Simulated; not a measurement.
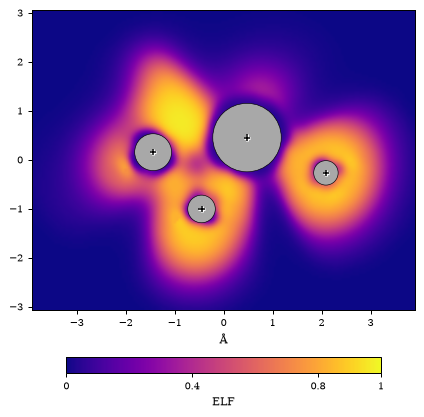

The ELF on a plane through atoms (crosses mark nuclei in the plane; grey discs cover the cores).

All numbers below come from an electronic-structure code, isolated molecule in a Gaussian basis; Kohn-Sham density functional theory, functional PBE0.

Candidates:
A. ClH2NOSi
B. CH4FOSi (charge −1)
C. CH4NSn (charge +1)

> Which system is this?

Candidate B: CH4FOSi on the plane of atoms O3, C1 and Si4, which holds C, F, O and Si. C–O (1.52 Å): the ELF peaks at about 0.80 between the atoms, as expected for a shared but strongly polarised pair. Si–O (1.73 Å): the ELF peaks at about 0.85 between the atoms, as expected for a shared but strongly polarised pair.

Run times: 3 timed runs behind this (inputs of 6 to 8 atoms) took 12 to 15 s of wall time each, on 1 to 2 threads of Intel Xeon at 2.5 GHz (Skylake/Cascade Lake). The hosts were shared with other jobs. The program was a development build.
